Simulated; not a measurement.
# AlW2C: one candidate of a structure search, part 3 of 3

Aim: relax a trial structure of AlW2C and see where it ends.

DFT PBE, scalar-relativistic, plane waves, PAW.

### 4 Relaxation on the finer mesh

The end of the coarse run is made exact in the group found at a tolerance of 0.06 Å and reduced to its primitive cell.

File input.yaml:

```yaml
crystal:
  lattice:
    - [2.8673526229, 0.0, 0.0]
    - [-1.4336763114, 2.483200213, 0.0]
    - [0.0, 0.0, 8.4465235846]
  atoms:
    - { symbol: Al, position: [0.0, 0.0, 0.0] }
    - { symbol: W, position: [0.6666666667, 0.3333333333, 0.7288034542] }
    - { symbol: W, position: [0.6666666667, 0.3333333333, 0.2711965458] }
    - { symbol: C, position: [0.6666666667, 0.3333333333, 0.5] }
basis:
  ecutwfc: 420
kpoints:
  mp_grid: { grid: [18, 18, 6] }
hamiltonian:
  xc: pbe
scf:
  occupations: { method: gaussian, width: 0.1 }
output:
  forces: true
  stress: true
  eigenvalues: true
  write_density: true
  write_potential: true
  elf: true
  volumetric_format: npy
relax:
  adjacent_minimum: "off"
  f_tol: 0.01
  max_steps: 80
  cell: { stress_tol: 0.05 }
```

Started as:

```sh
$ dft run input.yaml --threads 1 --pin off --max-ram 2560MiB --backend cpu --events-out ev --progress --plain --runs-dir out
```

What it wrote:

```text
Warning: RAYON_NUM_THREADS=1 ignored (pool sized by the plan → 1); use --threads N
Engine: dft, x86_64-unknown-linux-gnu
Pseudopotentials: kind: paw
Pseudopotential: Al, paw, valence charge 3, recommended cutoff 420 eV (normal), Al.paw
Pseudopotential: W, paw, valence charge 14, recommended cutoff 420 eV (normal), W.paw
Pseudopotential: C, paw, valence charge 4, recommended cutoff 420 eV (normal), C.paw
Functional definition: PBE
  parameter kappa = 0.804
  parameter beta = 0.06672455060314922
  exchange = pbe_x(kappa = kappa, mu = beta*pi^2/3)
  correlation = pbe_c(beta = beta)
Crystal: 4 atoms, lattice volume = 60.141 Å³
Basis set: ecut = 420 eV, 1145 PW (Γ), exchange–correlation on 40×40×120 points (8 copies of the dense FFT grid, shifted against one another)
Bands: 22, of which v1, the nominal top of the filled ones, is band 18 counted from 1 (17 counted from 0)
Symmetry: 12 space group operations
Space group: P-6m2 (ITA 187), of the structure as read, at distance tolerance 3.9e-5 Å
k-points: 148 of 1944 (time reversal used)
Non-local potential: Al, projectors of the file, l = 0: 2, l = 1: 2, l = 2: 1
Non-local potential: W, projectors of the file, l = 0: 3, l = 1: 2, l = 2: 2, l = 3: 1
Non-local potential: C, projectors of the file, l = 0: 2, l = 1: 2, l = 2: 1
PAW form: soft (Blöchl's): semilocal exchange-correlation on the pseudo side does not see the compensation charge
PAW one-centre angular grid: Al, 110 points (default); XC on 64 Gauss nodes
PAW one-centre angular grid: W, 590 points (default); XC on 64 Gauss nodes
PAW one-centre angular grid: C, 110 points (default); XC on 64 Gauss nodes
Initial density: superposition of atomic densities (neutral atoms: chi_scale 0, normalization atom), corrected by the library's trained network
Initial wavefunctions: pseudopotential atomic-orbital guess
Functional: x = pbe(κ = 0.804, μ = 0.2195149727645171), c = pbe(β = 0.06672455060314922)
SCF iter   1: F=—  HF=-21554.753138 eV  |F-HF|=—  |Δ(HF+E_count)|=         —  Δρ=7.60e-3  dr2=1.33e-1  ethr=1.77e-3  ⟨swp⟩=5.5  Hψ=15504  notcnv=0
preconditioner: auto → none  [metal: Δε(μ)=0.010 eV  Ē_g=5.657 eV  σ=0.100 eV  W_gap=0.05  n_scr=6 (ndim 8)  ℏωp=20.9 eV  f_vac=0.000  D(μ)=2.57/eV (n_scr^D=24)  sad-step TF]
SCF iter   2: F=—  HF=-21554.747734 eV  |F-HF|=—  |Δ(HF+E_count)|=   5.40e-3  Δρ=6.09e-3  dr2=9.03e-2  ethr=3.79e-4  ⟨swp⟩=1.0  Hψ=4440  notcnv=0
SCF iter   3: F=—  HF=-21554.739634 eV  |F-HF|=—  |Δ(HF+E_count)|=   8.10e-3  Δρ=2.13e-3  dr2=1.41e-2  ethr=2.58e-4  ⟨swp⟩=2.0  Hψ=4277  notcnv=0
SCF iter   4: F=—  HF=-21554.738523 eV  |F-HF|=—  |Δ(HF+E_count)|=   1.11e-3  Δρ=4.19e-4  dr2=2.62e-4  ethr=4.03e-5  ⟨swp⟩=2.0  Hψ=4076  notcnv=0
SCF iter   5: F=—  HF=-21554.738484 eV  |F-HF|=—  |Δ(HF+E_count)|=   3.90e-5  Δρ=1.41e-4  dr2=2.57e-5  ethr=7.48e-7  ⟨swp⟩=2.0  Hψ=4486  notcnv=0
SCF iter   6: F=—  HF=-21554.738483 eV  |F-HF|=—  |Δ(HF+E_count)|=   5.68e-7  Δρ=6.42e-5  dr2=5.84e-6  ethr=7.33e-8  ⟨swp⟩=1.3  Hψ=3480  notcnv=0  defer=1
SCF iter   7: F=—  HF=-21554.738484 eV  |F-HF|=—  |Δ(HF+E_count)|=   1.07e-6  Δρ=1.49e-5  dr2=1.91e-7  ethr=1.67e-8  ⟨swp⟩=2.1  Hψ=4019  notcnv=0  defer=1
SCF iter   8: F=-21554.738485 eV  HF=-21554.738485 eV  |F-HF|=7.68e-10  |Δ(HF+E_count)|=   9.74e-8  Δρ=2.38e-6  dr2=2.99e-9  ethr=2.86e-10  ⟨swp⟩=8.7  Hψ=20134  notcnv=0
SCF 1 converged in 8 iterations: F = -21554.738485 eV  dr2 = 2.99e-9
relax step   1: F+E_penalty+E_count = -21554.73848457 eV  Δ(F+E_penalty+E_count) = +0.000e0 eV  max|allowed force component| = 8.398e-2 eV/Å  Δτ_max = 0.0000 Å  P = -0.688 GPa  Ω = 60.141 Å³  (8 SCF iters, dr2 threshold 1.00e-7 eV, accepted)
Crystal: 4 atoms, lattice volume = 58.928 Å³
Initial density: handed on by an earlier stage of this run
Initial wavefunctions: those handed on with the density
iter 1 solved again at ethr=1.60e-4 eV; its pass at ethr=3.10e-3 eV (dr2=5.61e-2 eV) is discarded
SCF iter   1: F=—  HF=-21554.740926 eV  |F-HF|=—  |Δ(HF+E_count)|=         —  Δρ=4.93e-3  dr2=5.67e-2  ethr=1.60e-4  ⟨swp⟩=1.0  Hψ=18499  notcnv=0
preconditioner: auto → none  [metal: Δε(μ)=0.013 eV  Ē_g=5.709 eV  σ=0.100 eV  W_gap=0.07  n_scr=6 (ndim 8)  ℏωp=21.1 eV  f_vac=0.000  D(μ)=2.74/eV (n_scr^D=24)]
SCF iter   2: F=—  HF=-21554.735961 eV  |F-HF|=—  |Δ(HF+E_count)|=   4.97e-3  Δρ=1.66e-3  dr2=1.20e-2  ethr=1.60e-4  ⟨swp⟩=2.0  Hψ=4176  notcnv=0
SCF iter   3: F=—  HF=-21554.734856 eV  |F-HF|=—  |Δ(HF+E_count)|=   1.10e-3  Δρ=5.48e-4  dr2=9.79e-4  ethr=3.44e-5  ⟨swp⟩=2.0  Hψ=4257  notcnv=0
SCF iter   4: F=—  HF=-21554.734751 eV  |F-HF|=—  |Δ(HF+E_count)|=   1.06e-4  Δρ=2.46e-4  dr2=1.94e-5  ethr=2.80e-6  ⟨swp⟩=1.9  Hψ=4160  notcnv=0
SCF iter   5: F=—  HF=-21554.734755 eV  |F-HF|=—  |Δ(HF+E_count)|=   4.95e-6  Δρ=6.43e-5  dr2=8.37e-7  ethr=5.55e-8  ⟨swp⟩=2.1  Hψ=4529  notcnv=0
SCF iter   6: F=-21554.734756 eV  HF=-21554.734756 eV  |F-HF|=2.30e-9  |Δ(HF+E_count)|=   6.03e-7  Δρ=8.24e-6  dr2=2.37e-8  ethr=1.14e-9  ⟨swp⟩=10.0  Hψ=23816  notcnv=0
SCF 2 converged in 6 iterations: F = -21554.734756 eV  dr2 = 2.37e-8
relax step   2: F+E_penalty+E_count = -21554.73475610 eV  Δ(F+E_penalty+E_count) = +3.728e-3 eV  max|allowed force component| = 1.259e-1 eV/Å  Δτ_max = 0.0050 Å  P = +2.679 GPa  Ω = 58.928 Å³  energy of the carried Pulay correction = +1.029e-3 eV  (6 SCF iters, dr2 threshold 4.00e-7 eV, rejected (line search))
Crystal: 4 atoms, lattice volume = 59.868 Å³
iter 1 solved again at ethr=5.75e-6 eV; its pass at ethr=3.10e-3 eV (dr2=2.01e-3 eV) is discarded
SCF iter   1: F=—  HF=-21554.742281 eV  |F-HF|=—  |Δ(HF+E_count)|=         —  Δρ=1.69e-3  dr2=1.87e-3  ethr=5.75e-6  ⟨swp⟩=1.8  Hψ=18409  notcnv=0
preconditioner: auto → none  [metal: Δε(μ)=0.001 eV  Ē_g=5.649 eV  σ=0.100 eV  W_gap=0.00  n_scr=6 (ndim 8)  ℏωp=20.9 eV  f_vac=0.000  D(μ)=2.82/eV (n_scr^D=24)]
SCF iter   2: F=—  HF=-21554.741899 eV  |F-HF|=—  |Δ(HF+E_count)|=   3.82e-4  Δρ=9.12e-4  dr2=1.57e-3  ethr=5.35e-6  ⟨swp⟩=2.0  Hψ=4670  notcnv=0
SCF iter   3: F=—  HF=-21554.741773 eV  |F-HF|=—  |Δ(HF+E_count)|=   1.26e-4  Δρ=4.01e-4  dr2=1.34e-4  ethr=4.47e-6  ⟨swp⟩=2.0  Hψ=3908  notcnv=0
SCF iter   4: F=—  HF=-21554.741755 eV  |F-HF|=—  |Δ(HF+E_count)|=   1.82e-5  Δρ=1.54e-4  dr2=1.22e-5  ethr=3.84e-7  ⟨swp⟩=2.1  Hψ=4336  notcnv=0
SCF iter   5: F=—  HF=-21554.741739 eV  |F-HF|=—  |Δ(HF+E_count)|=   1.52e-5  Δρ=5.07e-5  dr2=7.96e-7  ethr=3.48e-8  ⟨swp⟩=2.3  Hψ=4409  notcnv=0
SCF iter   6: F=—  HF=-21554.741740 eV  |F-HF|=—  |Δ(HF+E_count)|=   1.97e-7  Δρ=7.90e-6  dr2=1.62e-8  ethr=2.27e-9  ⟨swp⟩=2.0  Hψ=4590  notcnv=0
SCF iter   7: F=—  HF=-21554.741740 eV  |F-HF|=—  |Δ(HF+E_count)|=   8.74e-9  Δρ=8.95e-7  dr2=2.52e-10  ethr=4.63e-11  ⟨swp⟩=2.2  Hψ=4866  notcnv=0
SCF iter   8: F=-21554.741740 eV  HF=-21554.741740 eV  |F-HF|=3.64e-12  |Δ(HF+E_count)|=  1.64e-10  Δρ=1.65e-7  dr2=7.91e-12  ethr=1.00e-12  ⟨swp⟩=6.2  Hψ=15489  notcnv=0
SCF 3 converged in 8 iterations: F = -21554.741740 eV  dr2 = 7.91e-12
relax step   3: F+E_penalty+E_count = -21554.74173955 eV  Δ(F+E_penalty+E_count) = -3.255e-3 eV  max|allowed force component| = 1.086e-1 eV/Å  Δτ_max = 0.0027 Å  P = -0.657 GPa  Ω = 59.868 Å³  energy of the carried Pulay correction = +2.296e-4 eV  (8 SCF iters, accepted)
Crystal: 4 atoms, lattice volume = 59.721 Å³
iter 1 solved again at ethr=1.03e-5 eV; its pass at ethr=3.10e-3 eV (dr2=3.60e-3 eV) is discarded
SCF iter   1: F=—  HF=-21554.743126 eV  |F-HF|=—  |Δ(HF+E_count)|=         —  Δρ=1.60e-3  dr2=3.68e-3  ethr=1.03e-5  ⟨swp⟩=1.0  Hψ=15280  notcnv=0
preconditioner: auto → none  [metal: Δε(μ)=0.017 eV  Ē_g=5.665 eV  σ=0.100 eV  W_gap=0.09  n_scr=6 (ndim 8)  ℏωp=20.9 eV  f_vac=0.000  D(μ)=2.78/eV (n_scr^D=24)]
SCF iter   2: F=—  HF=-21554.742713 eV  |F-HF|=—  |Δ(HF+E_count)|=   4.12e-4  Δρ=3.06e-4  dr2=1.10e-4  ethr=1.03e-5  ⟨swp⟩=2.0  Hψ=3788  notcnv=0
SCF iter   3: F=—  HF=-21554.742687 eV  |F-HF|=—  |Δ(HF+E_count)|=   2.57e-5  Δρ=1.98e-4  dr2=1.08e-4  ethr=3.16e-7  ⟨swp⟩=2.0  Hψ=4707  notcnv=0
SCF iter   4: F=—  HF=-21554.742679 eV  |F-HF|=—  |Δ(HF+E_count)|=   8.85e-6  Δρ=7.02e-5  dr2=3.56e-6  ethr=3.07e-7  ⟨swp⟩=2.0  Hψ=3835  notcnv=0
iter 5 did not close the SCF: its close was put off for the readings that it lacked (scf_convergence_deferred on its scf_iter line)
SCF iter   5: F=-21554.742679 eV  HF=-21554.742678 eV  |F-HF|=7.53e-8  |Δ(HF+E_count)|=   1.31e-7  Δρ=2.10e-5  dr2=1.16e-7  ethr=1.02e-8  ⟨swp⟩=2.0  Hψ=4607  notcnv=0
SCF iter   6: F=-21554.742679 eV  HF=-21554.742679 eV  |F-HF|=3.55e-9  |Δ(HF+E_count)|=   8.88e-8  Δρ=4.36e-6  dr2=4.94e-9  ethr=3.32e-10  ⟨swp⟩=6.4  Hψ=20505  notcnv=0
SCF 4 converged in 6 iterations: F = -21554.742679 eV  dr2 = 4.94e-9
relax step   4: F+E_penalty+E_count = -21554.74267859 eV  Δ(F+E_penalty+E_count) = -9.390e-4 eV  max|allowed force component| = 3.876e-3 eV/Å  Δτ_max = 0.0021 Å  P = +0.097 GPa  Ω = 59.721 Å³  energy of the carried Pulay correction = +3.535e-4 eV  (6 SCF iters, dr2 threshold 4.00e-7 eV, accepted)
Crystal: 4 atoms, lattice volume = 59.760 Å³
iter 1 solved again at ethr=2.06e-7 eV; its pass at ethr=3.10e-3 eV (dr2=7.22e-5 eV) is discarded
SCF iter   1: F=—  HF=-21554.742672 eV  |F-HF|=—  |Δ(HF+E_count)|=         —  Δρ=1.45e-4  dr2=7.19e-5  ethr=2.06e-7  ⟨swp⟩=1.0  Hψ=15276  notcnv=0
preconditioner: auto → none  [metal: Δε(μ)=0.003 eV  Ē_g=5.660 eV  σ=0.100 eV  W_gap=0.02  n_scr=6 (ndim 8)  ℏωp=20.9 eV  f_vac=0.000  D(μ)=2.81/eV (n_scr^D=24)]
SCF iter   2: F=—  HF=-21554.742664 eV  |F-HF|=—  |Δ(HF+E_count)|=   8.12e-6  Δρ=7.18e-5  dr2=3.38e-5  ethr=2.05e-7  ⟨swp⟩=2.0  Hψ=4236  notcnv=0
SCF iter   3: F=—  HF=-21554.742658 eV  |F-HF|=—  |Δ(HF+E_count)|=   5.34e-6  Δρ=3.15e-5  dr2=5.75e-7  ethr=9.65e-8  ⟨swp⟩=2.0  Hψ=3958  notcnv=0
iter 4 did not close the SCF: its close was put off for the readings that it lacked (scf_convergence_deferred on its scf_iter line)
SCF iter   4: F=-21554.742658 eV  HF=-21554.742658 eV  |F-HF|=1.09e-8  |Δ(HF+E_count)|=   8.39e-8  Δρ=8.37e-6  dr2=2.44e-8  ethr=1.64e-9  ⟨swp⟩=2.1  Hψ=4487  notcnv=0
iter 5 did not close the SCF: its close was put off for the readings that it lacked (scf_convergence_deferred on its scf_iter line)
SCF iter   5: F=-21554.742658 eV  HF=-21554.742658 eV  |F-HF|=4.37e-11  |Δ(HF+E_count)|=   1.02e-9  Δρ=2.27e-6  dr2=1.09e-9  ethr=6.97e-11  ⟨swp⟩=2.2  Hψ=4582  notcnv=0
SCF iter   6: F=-21554.742658 eV  HF=-21554.742658 eV  |F-HF|=4.73e-11  |Δ(HF+E_count)|=  2.51e-10  Δρ=2.71e-7  dr2=6.32e-11  ethr=3.11e-12  ⟨swp⟩=4.9  Hψ=17368  notcnv=0
SCF 5 converged in 6 iterations: F = -21554.742658 eV  dr2 = 6.32e-11
relax step   5: F+E_penalty+E_count = -21554.74265810 eV  Δ(F+E_penalty+E_count) = +2.049e-5 eV  max|allowed force component| = 2.354e-3 eV/Å  Δτ_max = 0.0007 Å  P = -0.011 GPa  Ω = 59.760 Å³  energy of the carried Pulay correction = +3.209e-4 eV  (6 SCF iters, dr2 threshold 3.76e-8 eV, accepted)
Initial wavefunctions: pseudopotential atomic-orbital guess (no wavefunctions were taken with the density)
iter 1 solved again at ethr=1.59e-8 eV; its pass at ethr=3.10e-3 eV (dr2=5.56e-6 eV) is discarded
SCF iter   1: F=—  HF=-21554.742382 eV  |F-HF|=—  |Δ(HF+E_count)|=         —  Δρ=2.44e-5  dr2=6.92e-8  ethr=1.59e-8  ⟨swp⟩=3.6  Hψ=25826  notcnv=0
SCF iter   2: F=—  HF=-21554.742375 eV  |F-HF|=—  |Δ(HF+E_count)|=   7.21e-6  Δρ=1.18e-5  dr2=2.29e-8  ethr=1.98e-10  ⟨swp⟩=2.0  Hψ=5383  notcnv=0
SCF iter   3: F=—  HF=-21554.742375 eV  |F-HF|=—  |Δ(HF+E_count)|=   3.32e-8  Δρ=4.86e-6  dr2=1.85e-8  ethr=6.54e-11  ⟨swp⟩=2.0  Hψ=4670  notcnv=0
SCF iter   4: F=—  HF=-21554.742375 eV  |F-HF|=—  |Δ(HF+E_count)|=   4.85e-9  Δρ=1.19e-6  dr2=7.63e-10  ethr=5.29e-11  ⟨swp⟩=2.1  Hψ=4141  notcnv=0
SCF iter   5: F=—  HF=-21554.742375 eV  |F-HF|=—  |Δ(HF+E_count)|=  3.02e-10  Δρ=3.96e-7  dr2=4.03e-11  ethr=2.18e-12  ⟨swp⟩=2.0  Hψ=4562  notcnv=0
SCF iter   6: F=-21554.742375 eV  HF=-21554.742375 eV  |F-HF|=0.00e0  |Δ(HF+E_count)|=  4.73e-11  Δρ=1.13e-7  dr2=3.22e-12  ethr=1.00e-12  ⟨swp⟩=6.0  Hψ=13847  notcnv=0
SCF 6 converged in 6 iterations: F = -21554.742375 eV  dr2 = 3.22e-12
relax step   6: F+E_penalty+E_count = -21554.74237475 eV  Δ(F+E_penalty+E_count) = +2.833e-4 eV  max|allowed force component| = 2.487e-3 eV/Å  Δτ_max = 0.0000 Å  P = -0.016 GPa  Ω = 59.760 Å³  stress off target by 2.21e-2 GPa  SCF on the basis re-selected at this cell (its energy is not comparable with the rows above)  (6 SCF iters)
basis re-selected at this cell: Δ(F+E_penalty+E_count) = +2.833e-4 eV, ΔP = -0.005 GPa vs the last step (what re-selecting the basis moved, of the pressure what is left beyond the Pulay correction that the steps carried, after the strain that the cell walked since its last selection, with what the two solves' SCF thresholds leave and, on support functions, any second-order correction that the steps lacked; it is no measure of the basis error at this ecutwfc). This SCF's stress stands 2.21e-2 GPa from its target on what of the cell is left free (relax.cell.stress_tol is 5.00e-2 GPa) and its largest allowed force component is 2.49e-3 eV/Å (relax.f_tol is 1.00e-2 eV/Å): within both
SCF converged after 6 iterations
Free energy (F): -21554.742375 eV
Harris-Foulkes:  -21554.742375 eV  (|F-HF|=0.00e0)
Internal energy: -21554.728305 eV  (E = F + TS)
E sigma→0 (E₀):  -21554.735340 eV
Entropy (-TS):   -0.014070 eV (-3.518 meV/atom)
Fermi energy:    14.484644 eV
--- Per-component energies (eV) ---
  E_band       = -310.735374
  E_kinetic    = 1003.676245
  E_local      = -2283.348494  (includes V_loc(G=0)·N_el)
  E_nonlocal   = 41.218540
  E_hartree    = 874.419621
  E_xc         = -618.520107
  E_vxc        = -561.866743  (∫ρ·V_xc dr)
  E_paw        = -17690.924405  (= ΣΔE_a)
  E_vpaw       = -259.254063  (= ΣTr[D̂ρ^β])
  E_aug_tail   = -0.000125  (compensation charges beyond the density's cutoff)
  E_ewald      = -2881.249579
  E_smearing   = -0.014070  (= −TS)
  E_closure    = 0.000000  (closes the sum)
  Σ components = -21554.742375   (vs F -21554.742375, Δ=0.00e0)
--- Forces (eV/Å), atoms counted from 1 ---
  atom   1  Al    -0.00000000     0.00000000     0.00000000
  atom   2  W      0.00000000    -0.00000000     0.00248683
  atom   3  W      0.00000000    -0.00000000    -0.00248683
  atom   4  C     -0.00000000    -0.00000000     0.00000000
  max |Σ_I F_I| component: 7.98e-17 eV/Å
--- Stress (GPa, compression-positive) ---
       -0.022147       0.000000      -0.000000
        0.000000      -0.022147       0.000000
       -0.000000       0.000000      -0.002949
  P = ⅓ Tr σ = -0.0157 GPa (-0.157 kbar)
--- Band table (eV; the first three rows and the last of 148) ---
  k-point 0: bands = ["-59.0820", "-59.0819", "-23.5448", "-23.5311", "-22.8616", "-22.8616", "-22.8603", "-22.8603", "2.9694", "5.4897", "7.3045", "9.3654", "10.4573", "13.3409", "14.4521", "14.4521", "14.4928", "14.4928", "15.2682", "15.2682", "17.2536", "17.2536"]
  k-point 1: bands = ["-59.0820", "-59.0819", "-23.5443", "-23.5317", "-22.8616", "-22.8616", "-22.8603", "-22.8603", "3.0107", "5.2854", "7.5526", "9.3522", "10.5138", "13.0815", "14.4540", "14.4540", "14.4908", "14.4908", "15.2749", "15.2749", "17.2293", "17.2293"]
  k-point 2: bands = ["-59.0820", "-59.0819", "-23.5431", "-23.5330", "-22.8616", "-22.8616", "-22.8604", "-22.8604", "3.1050", "4.9462", "7.9848", "9.3170", "10.6822", "12.5270", "14.4588", "14.4588", "14.4859", "14.4859", "15.2889", "15.2889", "17.1814", "17.1814"]
  k-point 147: bands = ["-59.0029", "-59.0027", "-23.4721", "-23.4704", "-23.4692", "-23.4672", "-23.3937", "-23.3883", "5.9991", "10.4262", "10.8036", "10.8539", "11.1412", "11.3463", "12.4575", "13.0632", "13.7905", "13.7938", "14.0193", "16.9074", "17.1006", "17.1215"]
--- Relaxed structure (5 steps of the walk, 4 accepted, 1 SCFs on fresh bases) ---
  F+E_penalty+E_count = -21554.74237475 eV   max|allowed force component| = 2.487e-3 eV/Å   (the final SCF, on the basis selected at the relaxed cell)
  cell:  # Å, volume = 59.7600 Å³
    - [2.8530246337230505, -2.8723334955687296e-11, -7.1041822971866565e-31]
    - [-1.4265123168366503, 2.4707918104413165, 6.100384168417502e-20]
    - [-3.650335241471446e-33, 2.0750255449881705e-19, 8.47751625544449]
  atoms:
    - { symbol: Al, position: [-4.1633363423443364e-17, 6.137009070397234e-34, -1.5961015766641103e-34] }
    - { symbol: W, position: [0.6666666666666667, 0.33333333333333337, 0.7287957361962977] }
    - { symbol: W, position: [0.6666666666666667, 0.33333333333333337, 0.2712042638037024] }
    - { symbol: C, position: [0.6666666666666667, 0.33333333333333337, 0.5] }
```

Wall time 2.2 min (1 thread of Intel Xeon Platinum 8259CL at 2.50GHz (Skylake/Cascade Lake), shared host); peak memory 0.56 GiB.

The steps of the relaxation:

| step | energy from step 1 (eV/cell) | largest force component (eV/Å) | pressure (GPa) | volume (Å³) |
| --- | --- | --- | --- | --- |
| 1 | 0.0000 | 0.0840 | -0.69 | 60.14 |
| 2 | 0.0037 | 0.1259 | 2.68 | 58.93 |
| 3 | -0.0033 | 0.1086 | -0.66 | 59.87 |
| 4 | -0.0042 | 0.0039 | 0.10 | 59.72 |
| 5 | -0.0042 | 0.0024 | -0.01 | 59.76 |
| 6 | -0.0039 | 0.0025 | -0.02 | 59.76 |

Step 1 is the start. Step 6 repeats the geometry before it on a plane-wave basis chosen anew for that cell, so its energy need not be comparable with the rows above. Step 2 was tried and not accepted.

|  | before | after | change |
| --- | --- | --- | --- |
| a (Å) | 2.867 | 2.853 | -0.5 % |
| b (Å) | 2.867 | 2.853 | -0.5 % |
| c (Å) | 8.447 | 8.478 | +0.4 % |
| volume (Å³/atom) | 15.04 | 14.94 | -0.6 % |
| shortest distance (Å) | 1.933 | 1.940 | +0.4 % |
| space group (0.01 Å) | P-6m2 | P-6m2 | same |

The run keeps the 12 symmetry operations of the start, so it could not have lowered the symmetry.

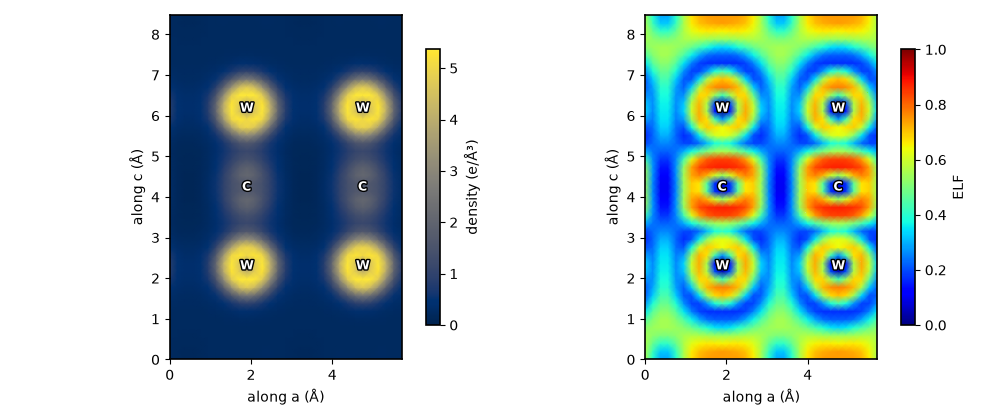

Density (left) and ELF (right) in a lattice plane of the grid's cell (edges 2.85 and 8.48 Å, at 0.333 of the third edge), which holds W and C. Only atoms in the plane are labelled. Both are smooth fields of the valence electrons: close to the nuclei they are not physical.

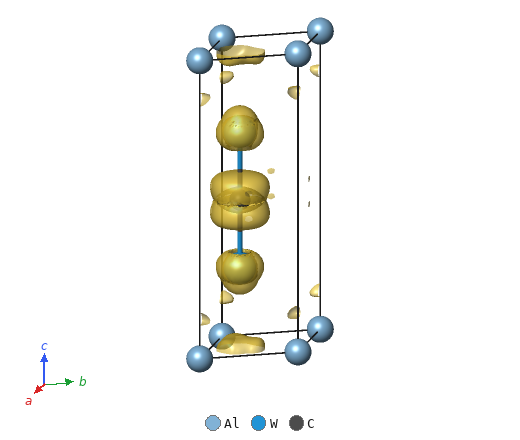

Surface of ELF = 0.69, drawn in one cell.

The highest ELF values outside the cores: 0.88 in the shell around C, 0.5 Å from C; 0.75 beside Al, off the lines to its neighbours, 1.3 Å from Al; 0.55 between the atoms, 1.7 Å from W.

### 5 Results

This closing draws on all 3 parts. Changes of volume or cell count from the first structure of part 1.

```
                              quantity                                                                       value
symmetry at the end (tolerance 0.05 Å)                                                 space group P-6m2 (No. 187)
                     conventional cell  a = 2.853 Å, b = 2.853 Å, c = 8.478 Å, α = 90.00°, β = 90.00°, γ = 120.00°
                                volume                                                               14.94 Å³/atom
              energy over the elements                                                               +0.84 eV/atom
                       gap on the mesh                                                                none (metal)
```

In words: The space group P-6m2 (No. 187) is kept, and the volume per atom shrinks by 3.9 % from the first guess. The formation energy is positive, so the separate elements lie lower. No finished test with a distortion of lower symmetry is shown, so the end may be a saddle point. Spin-orbit coupling is left out for W. Where forces pass 15 eV/Å atoms stand far too close, the PAW spheres overlap strongly and those numbers are rough.
